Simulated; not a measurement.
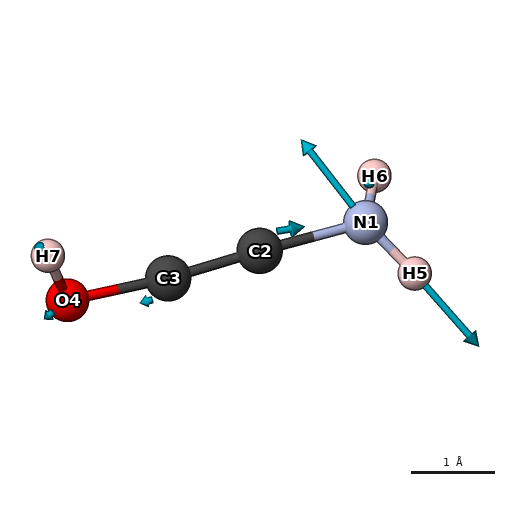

Arrows show the forces on the atoms, 0.09 Å of arrow for 1 eV/Å; forces under a tenth of the largest aren't drawn. Level of theory: r2SCAN-D4/def2-TZVPP.

Question: Along which bond is the force strongest?

Answer: N1–H5, now 0.860 Å: the forces push its atoms apart, so a first step downhill lengthens it.

List the force components in the frame of the picture (x right, y up, z towards the viewer), in eV/Å.

```tsv
atom	Fx	Fy	Fz
N1	−7.08	9.09	−1.25
C2	3.83	0.64	−0.90
C3	−1.76	−0.48	0.26
O4	−1.26	−1.02	−0.55
H5	7.33	−8.33	−0.11
H6	−0.44	−0.55	1.45
H7	−0.62	0.63	1.10
```

The r2SCAN-D4/def2-TZVPP run behind this (7 atoms in its input) took 1.9 s (wall time) on 4 threads (processor not recorded). The program was a development build.
